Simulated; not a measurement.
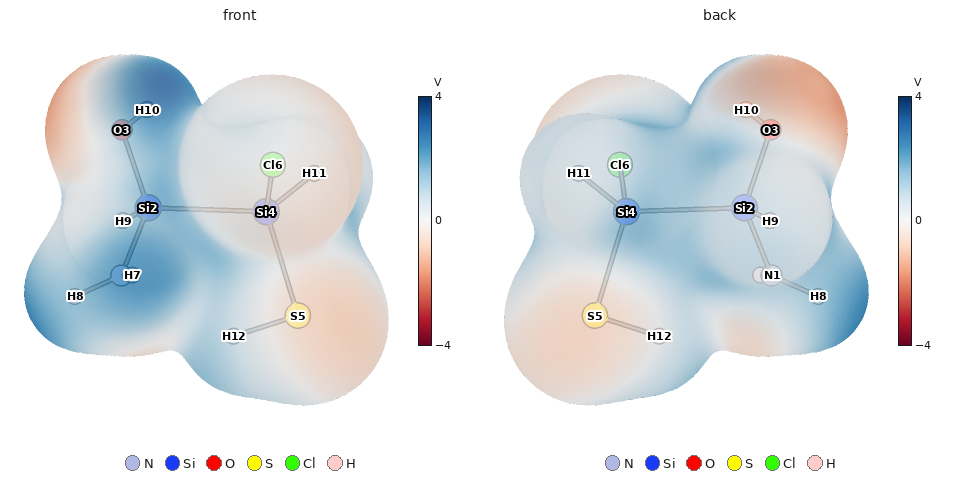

Figure. ClH6NOSSi2 (SMILES N[SiH](O)[SiH](S)Cl). The electrostatic potential painted on the density surface at 0.004 e/bohr³, seen from the front and from behind; red is negative and blue positive.

Computed with RKS PBE0-D4/def2-SVP.

The calculation's input:

```
crystal:
  periodic: [false, false, false]
  atoms:
    - { symbol: "N", position_ang: [-1.4406, 0.6106, 1.0302] }
    - { symbol: Si, position_ang: [-0.1117, 0.8395, 0.0475] }
    - { symbol: O, position_ang: [0.7179, 1.956, 0.9063] }
    - { symbol: Si, position_ang: [1.1868, -1.1077, -0.4359] }
    - { symbol: S, position_ang: [-0.1696, -2.5832, -1.375] }
    - { symbol: Cl, position_ang: [1.8799, -1.9052, 1.2904] }
    - { symbol: H, position_ang: [-2.1247, 0.0266, 0.5741] }
    - { symbol: H, position_ang: [-1.9292, 1.5695, 1.0709] }
    - { symbol: H, position_ang: [-0.5889, 1.4815, -1.1586] }
    - { symbol: H, position_ang: [0.7568, 1.8017, 1.9029] }
    - { symbol: H, position_ang: [2.2388, -0.8413, -1.3302] }
    - { symbol: H, position_ang: [-0.3385, -1.9031, -2.4886] }
basis:
  gaussian: { orbitals: def2-SVP }
hamiltonian:
  xc: pbe0
  dispersion: d4
relax:
  f_tol: 0.015
  max_steps: 40
output:
  orbitals: {}
```

Launched as:

```sh
dft run input.yaml --threads 2 --pin off --max-ram 3072MiB --backend cpu --events-out ev --progress --plain --runs-dir out
```

The fields are those of the relaxed geometry.

### Which sites attract a positive test charge, and which a negative one?

A positive charge is drawn to the negative regions and a negative charge to the positive ones. The most negative region (about −1.6 V) lies over O3, the most positive (about +2.9 V) over H10. O3 is a likely acceptor of a hydrogen bond.

Run time: the PBE0-D4/def2-SVP relaxation behind this (12 atoms in its input) took 2.5 min of wall time on 2 threads of Intel Xeon Platinum 8488C (Sapphire Rapids), with a peak memory of 0.36 GiB. The host was shared with other jobs. The program was a development build.
